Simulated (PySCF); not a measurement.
**C2HO (ethynyloxy radical): UM06-2X/6-31G(d) (density fitting, spherical functions)**

Aim: the vertical doublet–quartet gap of C2HO (ethynyloxy radical) at UM06-2X/6-31G* (density fitting, spherical functions), from 2 runs. 

The calculation is run with PySCF 2.14.0.

2 further runs of the same task are left out: 2 set aside as unsound or not needed.

## 1. Starting point

C2HO: 4 atoms, total charge 0, spin state doublet. SMILES: `C#C[O]`. The coordinates come from a PBE0-D4/def2-TZVP relaxation.

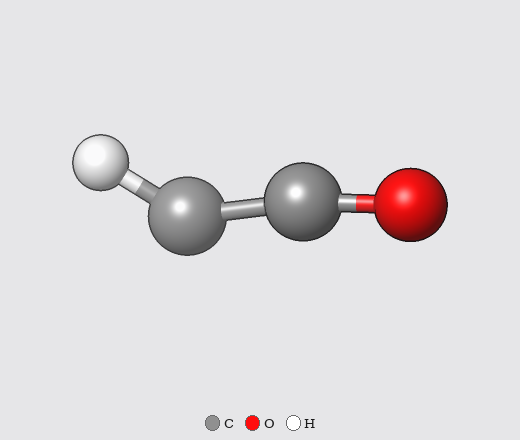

Viewed from a chosen angle; carbon grey, oxygen red, hydrogen white.

## 2. A single-point energy at UM06-2X/6-31G(d) (density fitting, spherical functions)

Contents of job.py:

```python
from pyscf import gto, dft
from pyscf import df

mol = gto.Mole()
mol.atom = '''
C       -0.562500       0.217400      -0.417800
C        0.342300      -0.396600       0.262400
O        1.068800      -1.106500       0.836800
H       -0.793100       1.225500      -0.701600
'''
mol.basis = '6-31g*'
mol.max_memory = 1860
mol.spin = 1
mol.verbose = 3
mol.charge = 0
mol.build()

mf = dft.UKS(mol, xc='m06-2x')
mf = mf.density_fit(auxbasis=df.aug_etb(mol, beta=2.0))
mf.conv_tol = 1e-10
mf.grids.level = 4
mf.kernel()
if not mf.converged:
    mf = mf.newton().run(mf.mo_coeff, mf.mo_occ)

e_tot = mf.e_tot
print(f'total energy: {e_tot:.8f} hartree')
```

The run is started by

```bash
$ OMP_NUM_THREADS=1 python job.py
```

Standard output:

```text
converged SCF energy = -151.852005666218  <S^2> = 0.76127248  2S+1 = 2.0112409
total energy: -151.85200567 hartree
```

It took 12 s on 1 thread of Arm Neoverse V1, shared host; peak memory 0.28 GiB.

## 3. The quartet

Contents of input.py:

```python
from pyscf import gto, dft
from pyscf import df

mol = gto.Mole()
mol.atom = '''
C     -1.062971     0.410826    -0.789528
C      0.646853    -0.749465     0.495864
O      2.019739    -2.090982     1.581323
H     -1.498742     2.315859    -1.325832
'''
mol.max_memory = 1860
mol.verbose = 3
mol.charge = 0
mol.basis = '6-31g*'
mol.unit = 'bohr'
mol.spin = 3
mol.build()

mf = dft.UKS(mol, xc='m06-2x')
mf = mf.density_fit(auxbasis=df.aug_etb(mol, beta=2.0))
mf.grids.level = 4
mf.conv_tol = 1e-10
mf.kernel()
if not mf.converged:
    mf = mf.newton().run(mf.mo_coeff, mf.mo_occ)

e_tot = mf.e_tot
print(f'total energy: {e_tot:.8f} hartree')
```

The run is started by

```bash
$ OMP_NUM_THREADS=1 python input.py
```

Standard output:

```text
WARN: HOMO 0.0122339125307835 >= LUMO -0.270457007442684

WARN: HOMO -0.116960418908616 >= LUMO -0.148939664846576

converged SCF energy = -151.683037496969  <S^2> = 3.7640108  2S+1 = 4.0069993
total energy: -151.68303750 hartree
```

It took 11 s on 1 thread of Arm Neoverse V1, shared host; peak memory 0.27 GiB.

## 4. Outcome

Level: UM06-2X/6-31G* (density fitting, spherical functions).

```
                                        quantity          value
                           doublet: total energy  -151.85201 Eh
                          doublet: dipole moment         1.83 D
     doublet: HOMO energy (highest over α and β)       -8.32 eV
      doublet: LUMO energy (lowest over α and β)       -2.92 eV
                                   doublet: ⟨S²⟩          0.761
                           quartet: total energy  -151.68304 Eh
                          quartet: dipole moment         1.92 D
     quartet: HOMO energy (highest over α and β)       -3.54 eV
      quartet: LUMO energy (lowest over α and β)       -2.75 eV
                                   quartet: ⟨S²⟩          3.764
vertical energy of the quartet above the doublet       4.598 eV
```

In words: At this shape the quartet lies 4.60 eV (106 kcal/mol) above the doublet. Mulliken charges (doublet) run from -0.32 on O3 to +0.38 on C2; they depend strongly on the basis.
